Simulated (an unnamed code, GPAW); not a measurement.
# STM contrast on Br/Cr(110)

What would a tunnelling microscope show on Br/Cr(110)?

Main program and level: GPAW 26.7.0 and the unnamed code; unnamed-code plane waves; slab in vacuum with a dipole correction, relaxation; PAW set soft_1, in the first sound run; inputs show where later runs differ.

### 1. The starting structure

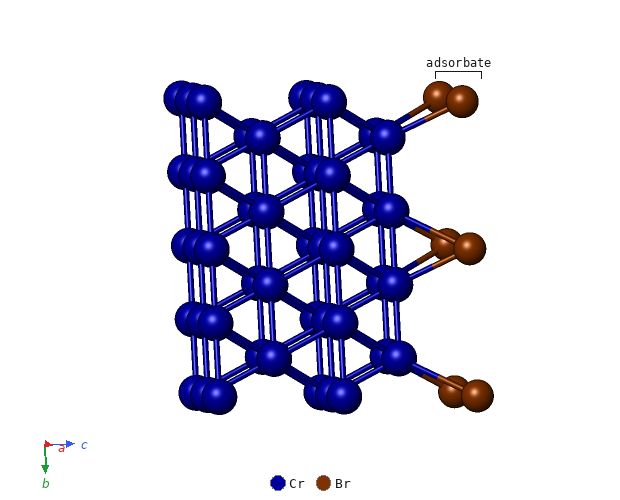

The cell as given, from the side, with the c axis across the page (chromium blue, bromine brown). 1×2×1 cells are drawn. Some periodic images of atoms are drawn too.

The cell holds 17 atoms: 16 Cr and 1 Br. Its edges and angles: a = 4.988 Å, b = 4.988 Å, c = 26.416 Å, α = 90.0°, β = 90.0°, γ = 70.5°. Vacuum lies along c.

### 2. Relaxing the atoms

The atoms are relaxed first, since the surface dipole, and with it the work function, follows the positions of the outer layers. The lowest 8 atoms are held at bulk positions and keep their forces.

input.yaml reads:

```yaml
crystal:
  lattice:
    - [4.0729350596, -2.88, 0.0]
    - [4.0729350596, 2.88, 0.0]
    - [0.0, 0.0, 26.4163660157]
  atoms:
    - { symbol: Cr, position: [0.0, 0.0, 0.3406978838] }
    - { symbol: Cr, position: [0.25, 0.25, 0.4177890147] }
    - { symbol: Cr, position: [0.0, 0.0, 0.4948801456] }
    - { symbol: Cr, position: [0.25, 0.25, 0.5719712765] }
    - { symbol: Cr, position: [0.0, 0.5, 0.3406978838] }
    - { symbol: Cr, position: [0.25, 0.75, 0.4177890147] }
    - { symbol: Cr, position: [0.0, 0.5, 0.4948801456] }
    - { symbol: Cr, position: [0.25, 0.75, 0.5719712765] }
    - { symbol: Cr, position: [0.5, 0.0, 0.3406978838] }
    - { symbol: Cr, position: [0.75, 0.25, 0.4177890147] }
    - { symbol: Cr, position: [0.5, 0.0, 0.4948801456] }
    - { symbol: Cr, position: [0.75, 0.25, 0.5719712765] }
    - { symbol: Cr, position: [0.5, 0.5, 0.3406978838] }
    - { symbol: Cr, position: [0.75, 0.75, 0.4177890147] }
    - { symbol: Cr, position: [0.5, 0.5, 0.4948801456] }
    - { symbol: Cr, position: [0.75, 0.75, 0.5719712765] }
    - { symbol: Br, position: [0.0, 0.0, 0.6593021162] }
kpoints:
  mp_grid: { grid: [7, 7, 1] }
hamiltonian:
  xc: pbe
  pseudopotentials: { kind: paw, paw: { folder: soft_1 } }
scf:
  occupations: { method: fermi_dirac, width: 0.1 }
efield:
  axis: 3
  dipole_correction: true
  ramp_width: 0.05
relax:
  f_tol: 0.02
  max_steps: 60
  constraints: [{ sites: [0, 1, 4, 5, 8, 9, 12, 13] }]
output:
  write_potential: true
  write_density: true
  volumetric_format: npy
```

Run with:

```console
> dft run input.yaml --threads 4 --pin off --max-ram 8192MiB --backend cpu --events-out ev --progress --plain --runs-dir out
```

Numbers of over 12 decimals in the logs are rounded to 6 here.

The log of the run:

```text
Engine: dft, aarch64-unknown-linux-gnu
Pseudopotentials: kind: paw
Pseudopotential: Cr, paw, valence charge 14, recommended cutoff 420 eV (normal), soft_1/Cr.paw
Pseudopotential: Br, paw, valence charge 7, recommended cutoff 420 eV (normal), soft_1/Br.paw
Functional definition: PBE
  parameter kappa = 0.804
  parameter beta = 0.066725
  exchange = pbe_x(kappa = kappa, mu = beta*pi^2/3)
  correlation = pbe_c(beta = beta)
Crystal: 17 atoms, lattice volume = 619.731 Å³
Basis set: ecut = 420 eV, 12113 PW (Γ), exchange–correlation on 72×72×360 points (8 copies of the dense FFT grid, shifted against one another)
Bands: 139, of which v1, the nominal top of the filled ones, is band 116 counted from 1 (115 counted from 0)
Symmetry: 4 space group operations
Space group: Cmm2 (ITA 35), of the structure as read, at distance tolerance 8.5e-5 Å
k-points: 16 of 49
Non-local potential: Cr, projectors of the file, l = 0: 3, l = 1: 2, l = 2: 3, l = 3: 1
Non-local potential: Br, projectors of the file, l = 0: 2, l = 1: 2, l = 2: 2
PAW form: soft (Blöchl's): semilocal exchange-correlation on the pseudo side does not see the compensation charge
PAW one-centre angular grid: Cr, 590 points (default); XC on 64 Gauss nodes
PAW one-centre angular grid: Br, 110 points (default); XC on 64 Gauss nodes
Initial density: superposition of atomic densities (neutral atoms: chi_scale 0, normalization atom)
Initial wavefunctions: pseudopotential atomic-orbital guess
Functional: x = pbe(κ = 0.804, μ = 0.219515), c = pbe(β = 0.066725)
SCF iter   1: F=—  HF=-56847.399356 eV  |F-HF|=—  |Δ(HF+E_count)|=         —  Δρ=1.35e-1  dr2=1.49e2  ethr=3.10e-3  p=-0.000 e·Å  D=-6.58e-7 V/Å  ΔV_dip=0.00 eV  dr2_dipole=3.18e-1  V_vac-E_F(+/−)=5.89/5.89 eV  ⟨swp⟩=9.6  Hψ=10862  notcnv=0
efield: sawtooth ramp at fractional position 0.9750 (placed from the atoms, in the widest stretch of the axis that holds none; the zero of the levels goes with the place), width 0.0500; the density the first Hamiltonian is built on has a dipole p = -0.000 e·Å; the dipole correction subtracts the counter field D = -6.58e-7 V/Å, which shifts the + side's vacuum level by +0.00 eV against the − side's; the planar-averaged density in the ramp window peaks in size at 1.8e-5 e/Å³
preconditioner: auto → LDOS  [metal: Δε(μ)=0.023 eV  Ē_g=4.230 eV  σ=0.100 eV  W_gap=0.06  n_scr=122 (ndim 8)  ℏωp=15.1 eV  f_vac=0.583  D(μ)=15.12/eV (n_scr^D=90)  β→1.0]
SCF iter   2: F=—  HF=-56907.792821 eV  |F-HF|=—  |Δ(HF+E_count)|=    6.04e1  Δρ=2.91e-1  dr2=7.28e2  ethr=3.10e-3  p=0.111 e·Å  D=3.24e-2 V/Å  ΔV_dip=-0.86 eV  dr2_dipole=6.83e0  V_vac-E_F(+/−)=5.40/6.25 eV  ⟨swp⟩=12.8  Hψ=11196  notcnv=0  recentre
SCF iter   3: F=—  HF=-56821.079121 eV  |F-HF|=—  |Δ(HF+E_count)|=    8.67e1  Δρ=4.11e-2  dr2=1.75e1  ethr=3.10e-3  p=0.003 e·Å  D=8.01e-4 V/Å  ΔV_dip=-0.02 eV  dr2_dipole=3.68e-1  V_vac-E_F(+/−)=4.97/5.00 eV  ⟨swp⟩=8.3  Hψ=8343  notcnv=0
SCF iter   4: F=—  HF=-56819.775234 eV  |F-HF|=—  |Δ(HF+E_count)|=    1.30e0  Δρ=1.43e-2  dr2=1.26e0  ethr=3.10e-3  p=0.041 e·Å  D=1.19e-2 V/Å  ΔV_dip=-0.31 eV  dr2_dipole=4.94e-2  V_vac-E_F(+/−)=4.77/5.08 eV  ⟨swp⟩=8.1  Hψ=4952  notcnv=0
SCF iter   5: F=—  HF=-56819.544708 eV  |F-HF|=—  |Δ(HF+E_count)|=   2.31e-1  Δρ=3.58e-3  dr2=9.61e-2  ethr=5.45e-4  p=0.030 e·Å  D=8.62e-3 V/Å  ΔV_dip=-0.23 eV  dr2_dipole=1.29e-3  V_vac-E_F(+/−)=4.78/5.01 eV  ⟨swp⟩=6.4  Hψ=5220  notcnv=0
SCF iter   6: F=—  HF=-56819.549148 eV  |F-HF|=—  |Δ(HF+E_count)|=   4.44e-3  Δρ=1.92e-3  dr2=3.38e-2  ethr=4.16e-5  p=0.027 e·Å  D=8.00e-3 V/Å  ΔV_dip=-0.21 eV  dr2_dipole=9.02e-5  V_vac-E_F(+/−)=4.76/4.97 eV  ⟨swp⟩=5.6  Hψ=4567  notcnv=0
SCF iter   7: F=—  HF=-56819.550721 eV  |F-HF|=—  |Δ(HF+E_count)|=   1.57e-3  Δρ=7.88e-4  dr2=6.84e-3  ethr=1.46e-5  p=0.024 e·Å  D=6.89e-3 V/Å  ΔV_dip=-0.18 eV  dr2_dipole=2.39e-4  V_vac-E_F(+/−)=4.74/4.93 eV  ⟨swp⟩=2.0  Hψ=2942  notcnv=0
SCF iter   8: F=—  HF=-56819.550672 eV  |F-HF|=—  |Δ(HF+E_count)|=   4.97e-5  Δρ=3.06e-4  dr2=1.15e-3  ethr=2.96e-6  p=0.023 e·Å  D=6.62e-3 V/Å  ΔV_dip=-0.17 eV  dr2_dipole=1.15e-4  V_vac-E_F(+/−)=4.74/4.91 eV  ⟨swp⟩=2.2  Hψ=3274  notcnv=0
SCF iter   9: F=—  HF=-56819.550653 eV  |F-HF|=—  |Δ(HF+E_count)|=   1.90e-5  Δρ=1.44e-4  dr2=1.65e-4  ethr=4.99e-7  p=0.022 e·Å  D=6.41e-3 V/Å  ΔV_dip=-0.17 eV  dr2_dipole=1.71e-6  V_vac-E_F(+/−)=4.73/4.90 eV  ⟨swp⟩=2.8  Hψ=3475  notcnv=0
SCF iter  10: F=—  HF=-56819.550646 eV  |F-HF|=—  |Δ(HF+E_count)|=   6.38e-6  Δρ=3.35e-5  dr2=1.16e-5  ethr=7.14e-8  p=0.022 e·Å  D=6.32e-3 V/Å  ΔV_dip=-0.17 eV  dr2_dipole=1.37e-6  V_vac-E_F(+/−)=4.73/4.90 eV  ⟨swp⟩=3.1  Hψ=3298  notcnv=0
SCF iter  11: F=-56819.550645 eV  HF=-56819.550648 eV  |F-HF|=3.11e-6  |Δ(HF+E_count)|=   2.05e-6  Δρ=1.99e-5  dr2=4.41e-6  ethr=4.33e-9  p=0.021 e·Å  D=6.25e-3 V/Å  ΔV_dip=-0.17 eV  dr2_dipole=6.35e-7  V_vac-E_F(+/−)=4.73/4.90 eV  ⟨swp⟩=23.1  Hψ=34899  notcnv=0
SCF 1 converged in 11 iterations: F = -56819.550645 eV  dr2 = 4.41e-6
  greatest PAW one-centre occupation: 1.000 electrons in one spin orbital (limit 2), on the Cr atom at site 10 (counted from 0), in its partial waves of l = 0
relax step   1: F+E_penalty+E_count = -56819.55064517 eV  Δ(F+E_penalty+E_count) = +0.000e0 eV  max|allowed force component| = 1.464e0 eV/Å  Δτ_max = 0.0000 Å  (11 SCF iters, dr2 threshold 1.00e-5 eV, accepted)
Initial density: handed on by an earlier stage of this run
Initial wavefunctions: those handed on with the density
iter 1 solved again at ethr=2.71e-4 eV; its pass at ethr=3.10e-3 eV (dr2=6.26e-1 eV) is discarded
SCF iter   1: F=—  HF=-56819.892453 eV  |F-HF|=—  |Δ(HF+E_count)|=         —  Δρ=5.61e-3  dr2=5.88e-1  ethr=2.71e-4  p=0.021 e·Å  D=6.25e-3 V/Å  ΔV_dip=-0.17 eV  dr2_dipole=4.15e-2  V_vac-E_F(+/−)=4.74/4.90 eV  ⟨swp⟩=2.1  Hψ=7616  notcnv=0
efield: sawtooth ramp at fractional position 0.9750 (handed on by an earlier solve), width 0.0500; the density the first Hamiltonian is built on has a dipole p = 0.021 e·Å; the dipole correction subtracts the counter field D = 6.25e-3 V/Å, which shifts the + side's vacuum level by -0.17 eV against the − side's; the planar-averaged density in the ramp window peaks in size at 8.4e-6 e/Å³
preconditioner: auto → LDOS  [metal: Δε(μ)=0.034 eV  Ē_g=3.374 eV  σ=0.100 eV  W_gap=0.09  n_scr=122 (ndim 8)  ℏωp=15.1 eV  f_vac=0.596  D(μ)=18.29/eV (n_scr^D=122)  β→1.0]
[...]
relax step   4: F+E_penalty+E_count = -56820.01174803 eV  Δ(F+E_penalty+E_count) = -1.924e-2 eV  max|allowed force component| = 3.844e-2 eV/Å  Δτ_max = 0.0720 Å  (8 SCF iters, dr2 threshold 1.74e-6 eV, accepted)
SCF iter   1: F=—  HF=-56820.012466 eV  |F-HF|=—  |Δ(HF+E_count)|=         —  Δρ=7.89e-4  dr2=1.24e-2  ethr=4.70e-5  p=0.108 e·Å  D=3.15e-2 V/Å  ΔV_dip=-0.83 eV  dr2_dipole=1.46e-3  V_vac-E_F(+/−)=4.07/4.90 eV  ⟨swp⟩=1.9  Hψ=2815  notcnv=0
efield: sawtooth ramp at fractional position 0.9750 (handed on by an earlier solve), width 0.0500; the density the first Hamiltonian is built on has a dipole p = 0.108 e·Å; the dipole correction subtracts the counter field D = 3.15e-2 V/Å, which shifts the + side's vacuum level by -0.83 eV against the − side's; the planar-averaged density in the ramp window peaks in size at 2.0e-5 e/Å³
preconditioner: auto → LDOS  [metal: Δε(μ)=0.015 eV  Ē_g=3.487 eV  σ=0.100 eV  W_gap=0.04  n_scr=122 (ndim 8)  ℏωp=15.1 eV  f_vac=0.602  D(μ)=17.84/eV (n_scr^D=118)  β→1.0]
SCF iter   2: F=—  HF=-56820.012218 eV  |F-HF|=—  |Δ(HF+E_count)|=   2.49e-4  Δρ=4.91e-4  dr2=2.22e-3  ethr=5.35e-6  p=0.107 e·Å  D=3.11e-2 V/Å  ΔV_dip=-0.82 eV  dr2_dipole=3.58e-6  V_vac-E_F(+/−)=4.08/4.91 eV  ⟨swp⟩=1.4  Hψ=2596  notcnv=0
SCF iter   3: F=—  HF=-56820.012080 eV  |F-HF|=—  |Δ(HF+E_count)|=   1.38e-4  Δρ=2.84e-4  dr2=6.44e-4  ethr=9.63e-7  p=0.107 e·Å  D=3.13e-2 V/Å  ΔV_dip=-0.83 eV  dr2_dipole=1.30e-5  V_vac-E_F(+/−)=4.08/4.90 eV  ⟨swp⟩=2.0  Hψ=3057  notcnv=0
SCF iter   4: F=—  HF=-56820.012056 eV  |F-HF|=—  |Δ(HF+E_count)|=   2.36e-5  Δρ=6.57e-5  dr2=3.16e-5  ethr=2.79e-7  p=0.107 e·Å  D=3.13e-2 V/Å  ΔV_dip=-0.83 eV  dr2_dipole=4.61e-8  V_vac-E_F(+/−)=4.08/4.90 eV  ⟨swp⟩=2.1  Hψ=3164  notcnv=0
SCF iter   5: F=—  HF=-56820.012235 eV  |F-HF|=—  |Δ(HF+E_count)|=   1.78e-4  Δρ=1.04e-5  dr2=8.18e-7  ethr=1.37e-8  p=0.107 e·Å  D=3.12e-2 V/Å  ΔV_dip=-0.83 eV  dr2_dipole=2.35e-9  V_vac-E_F(+/−)=4.08/4.90 eV  ⟨swp⟩=2.8  Hψ=3601  notcnv=0
SCF iter   6: F=—  HF=-56820.012235 eV  |F-HF|=—  |Δ(HF+E_count)|=   3.26e-7  Δρ=7.69e-6  dr2=4.11e-7  ethr=4.33e-11  p=0.107 e·Å  D=3.12e-2 V/Å  ΔV_dip=-0.83 eV  dr2_dipole=1.69e-9  V_vac-E_F(+/−)=4.08/4.90 eV  ⟨swp⟩=11.6  Hψ=19016  notcnv=0
SCF iter   7: F=—  HF=-56820.012235 eV  |F-HF|=—  |Δ(HF+E_count)|=   1.75e-7  Δρ=3.96e-6  dr2=1.11e-7  ethr=1.78e-10  p=0.107 e·Å  D=3.12e-2 V/Å  ΔV_dip=-0.83 eV  dr2_dipole=1.14e-10  V_vac-E_F(+/−)=4.08/4.90 eV  ⟨swp⟩=1.0  Hψ=2224  notcnv=0
SCF iter   8: F=-56820.012235 eV  HF=-56820.012235 eV  |F-HF|=8.75e-9  |Δ(HF+E_count)|=   3.83e-8  Δρ=6.76e-7  dr2=4.29e-9  ethr=4.33e-11  p=0.107 e·Å  D=3.12e-2 V/Å  ΔV_dip=-0.83 eV  dr2_dipole=3.21e-11  V_vac-E_F(+/−)=4.08/4.90 eV  ⟨swp⟩=10.1  Hψ=14668  notcnv=0
SCF 5 converged in 8 iterations: F = -56820.012235 eV  dr2 = 4.29e-9
relax step   5: F+E_penalty+E_count = -56820.01223507 eV  Δ(F+E_penalty+E_count) = -4.870e-4 eV  max|allowed force component| = 1.234e-2 eV/Å  Δτ_max = 0.0063 Å  (8 SCF iters, accepted)
NSCF: frozen V_eff on 16 k-points
the band table was solved once a step of the walk had ended and its energy, with any forces and stress, was formed, with the checks that follow a solve (9342 applications of the Hamiltonian). They found nothing against the state; the energy, forces and stress were not computed again (output.eigenvalues in the input reference)
WARN: The output density's exchange-correlation potential varies sharply where the density is thin. Do not read a vacuum level from v_tot or v_xc, or from such a field of the output density. On a cell that repeats whose density bears no net charge and no dipole along the vacuum's axis use v_es (v_loc + v_h of the components); under efield.dipole_correction with no amplitude use v_es + v_field, which holds any externa [...]
SCF converged after 8 iterations
Free energy (F): -56820.012235 eV
Harris-Foulkes:  -56820.012235 eV  (|F-HF|=8.75e-9)
Internal energy: -56819.414252 eV  (E = F + TS)
E sigma→0 (E₀):  -56819.713244 eV
Entropy (-TS):   -0.597983 eV (-35.175 meV/atom)
Fermi energy:    3.225465 eV
Dipole field:    D = 0.031239 V/Å  (p = 0.106988 e·Å, saw-weighted, corrected)
Work function:   Φ+ = 4.0797 eV   Φ− = 4.9049 eV
Levels:          The Fermi level and band energies are counted from a zero that moves with the ramp; work functions are not
--- Per-component energies (eV) ---
  E_band       = -5954.518739
  E_kinetic    = 4966.297440
  E_local      = -449281.775927  (includes V_loc(G=0)·N_el)
  E_nonlocal   = 732.142105
  E_hartree    = 222206.064869
  E_xc         = -2044.907653
  E_vxc        = -2460.478421  (∫ρ·V_xc dr)
  E_paw        = -21815.644140  (= ΣΔE_a)
  E_vpaw       = -4330.391915  (= ΣTr[D̂ρ^β])
  E_aug_tail   = 0.013063  (compensation charges beyond the density's cutoff)
  E_efield     = 0.001671  (sawtooth field / dipole correction)
  E_vefield    = 7.560898  (∫n·V_field dr)
  E_ewald      = 188418.394318
  E_smearing   = -0.597983  (= −TS)
  E_closure    = 0.000000  (closes the sum)
  Σ components = -56820.012235   (vs F -56820.012235, Δ=0.00e0)
--- Forces (eV/Å), atoms counted from 1 ---
  atom   1  Cr     0.00000000     0.00000000     0.59490044
  atom   2  Cr    -0.00411045     0.00000000    -0.77504121
  atom   3  Cr     0.00000000     0.00000000    -0.00339899
  atom   4  Cr     0.00416975     0.00000000    -0.00515093
  atom   5  Cr     0.00000000     0.00000000     0.72943915
  atom   6  Cr     0.00000000    -0.02892511    -0.58407995
  atom   7  Cr    -0.00000000     0.00000000     0.00132816
  atom   8  Cr     0.00000000    -0.00802023     0.01056075
  atom   9  Cr     0.00000000     0.00000000     0.72943915
  atom  10  Cr     0.00000000     0.02892511    -0.58407995
  atom  11  Cr     0.00000000    -0.00000000     0.00132816
  atom  12  Cr     0.00000000     0.00802023     0.01056075
  atom  13  Cr     0.00000000     0.00000000     0.66788747
  atom  14  Cr     0.00411045     0.00000000    -0.77504121
  atom  15  Cr     0.00000000     0.00000000    -0.01234462
  atom  16  Cr    -0.00416975     0.00000000    -0.00515093
  atom  17  Br     0.00000000     0.00000000    -0.00110777
  max |Σ_I F_I| component: 4.85e-5 eV/Å
--- Band table (eV; the first three rows and the last of 16) ---
  k-point 0: bands = [... 112 lower, 3.6409, 3.6542, 3.7711, 3.8946, 3.9337, 3.9339, 4.0149, 4.0863, ... 19 higher]
  k-point 1: bands = [... 112 lower, 3.4655, 3.5447, 3.5865, 3.6614, 3.7188, 3.8912, 3.9440, 3.9754, ... 19 higher]
  k-point 2: bands = [... 112 lower, 2.9644, 3.0101, 3.0983, 3.3917, 3.6998, 3.7325, 3.7802, 3.7901, ... 19 higher]
  k-point 15: bands = [... 112 lower, 2.6512, 2.7108, 2.7476, 2.8166, 2.8248, 2.8390, 3.0116, 3.0449, ... 19 higher]
--- Relaxed structure (5 steps of the walk, 5 accepted, 0 SCFs on fresh bases) ---
  F+E_penalty+E_count = -56820.01223507 eV   max|allowed force component| = 1.234e-2 eV/Å
  atoms:
    - { symbol: Cr, position: [0.0, 0.0, 0.340698] }
    - { symbol: Cr, position: [0.250000, 0.250000, 0.417789] }
    - { symbol: Cr, position: [0.0, 0.0, 0.493131] }
    - { symbol: Cr, position: [0.252383, 0.252383, 0.567568] }
    - { symbol: Cr, position: [2.7755575615628914e-17, 0.500000, 0.340698] }
    - { symbol: Cr, position: [0.250000, 0.750000, 0.417789] }
    - { symbol: Cr, position: [2.7755575615628914e-17, 0.500000, 0.494568] }
    - { symbol: Cr, position: [0.255184, 0.744816, 0.565573] }
    - { symbol: Cr, position: [0.500000, 2.7755575615628914e-17, 0.340698] }
    - { symbol: Cr, position: [0.750000, 0.250000, 0.417789] }
    - { symbol: Cr, position: [0.500000, 2.7755575615628914e-17, 0.494568] }
    - { symbol: Cr, position: [0.744816, 0.255184, 0.565573] }
    - { symbol: Cr, position: [0.500000, 0.500000, 0.340698] }
    - { symbol: Cr, position: [0.75, 0.75, 0.417789] }
    - { symbol: Cr, position: [0.500000, 0.500000, 0.492579] }
    - { symbol: Cr, position: [0.747617, 0.747617, 0.567568] }
    - { symbol: Br, position: [0.0, 0.0, 0.641522] }
```

Elapsed: 4.9 min, on 4 threads of Arm Neoverse V1, shared host; peak memory 2.3 GiB; 19 min of CPU time.

This run has no spin polarisation although its electron count is odd.

The steps of the relaxation:

```
step  energy less that of the first step (eV)  largest force component (eV/Å)
   1                                   0.0000                          1.4637
   2                                  -0.2961                          0.8507
   3                                  -0.4419                          0.1669
   4                                  -0.4611                          0.0384
   5                                  -0.4616                          0.0123
```

Forces are held to the 4 operations that the run works with; a distortion that breaks them can't arise in this run.

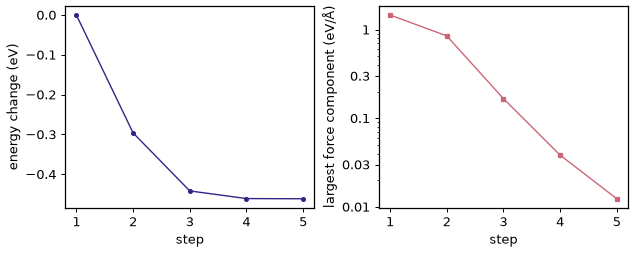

Energy and largest force along the relaxation.

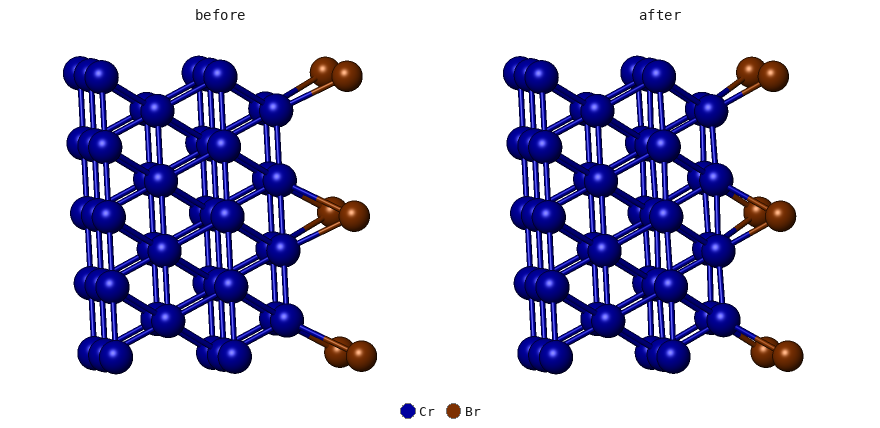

The structure before and after the relaxation, drawn at the same scale.

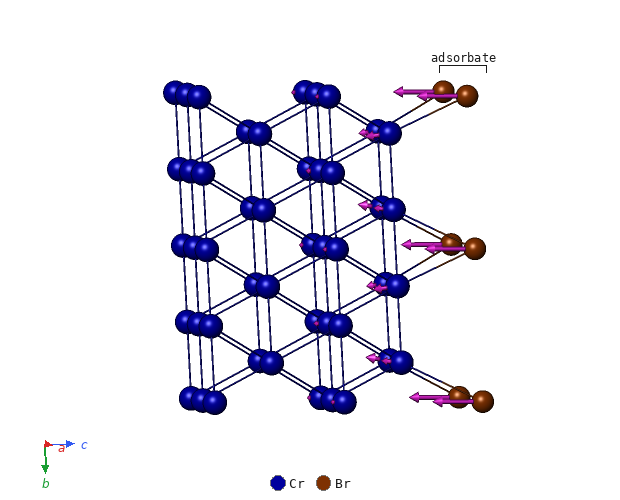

Displacements in the relaxation, exaggerated; the longest in the cell stands for 0.47 Å. 1×2×1 cells are drawn. Some periodic images of atoms are drawn too.

The atoms that moved most (Å):

```
atom      dx      dy      dz  length
Br17   0.000   0.000  -0.470   0.470
Cr12   0.000   0.030  -0.169   0.172
 Cr8   0.000  -0.030  -0.169   0.172
Cr16  -0.019   0.000  -0.116   0.118
 Cr4   0.019   0.000  -0.116   0.118
Cr15   0.000   0.000  -0.061   0.061
 Cr3   0.000   0.000  -0.046   0.046
Cr11   0.000   0.000  -0.008   0.008
```

Final coordinates:

```
Cr Br
1.0
     4.07294   -2.88000    0.00000
     4.07294    2.88000    0.00000
     0.00000    0.00000   26.41637
Cr Br
16 1
Direct
  0.00000 0.00000 0.34070
  0.25000 0.25000 0.41779
  0.00000 0.00000 0.49313
  0.25238 0.25238 0.56757
  0.00000 0.50000 0.34070
  0.25000 0.75000 0.41779
  0.00000 0.50000 0.49457
  0.25518 0.74482 0.56557
  0.50000 0.00000 0.34070
  0.75000 0.25000 0.41779
  0.50000 0.00000 0.49457
  0.74482 0.25518 0.56557
  0.50000 0.50000 0.34070
  0.75000 0.75000 0.41779
  0.50000 0.50000 0.49258
  0.74762 0.74762 0.56757
  0.00000 0.00000 0.64152
```

Numbers from this step:

| Item | Value |
| --- | --- |
| free energy | -56820.0122 eV |
| smearing term TS | 0.5980 eV |
| symmetry operations | 4 |
| upper work function | 4.080 eV |
| lower work function | 4.905 eV |
| dipole along the normal | 0.1070 e·Å |
| dipole field | 0.03124 V/Å |
| vacuum level above | 7.305 eV |
| vacuum level below | 8.130 eV |

[end of part 1 of 3]

[Logs are printed without paths, hosts, clocks, repeated set-up lines and the standing remarks that a program may print on its own settings, such as how far it seeks lower states.]

[Hosts, paths, dates, database ids (printed as entryN), source tags and the programs' standing remarks are cut or masked in the printed files.]
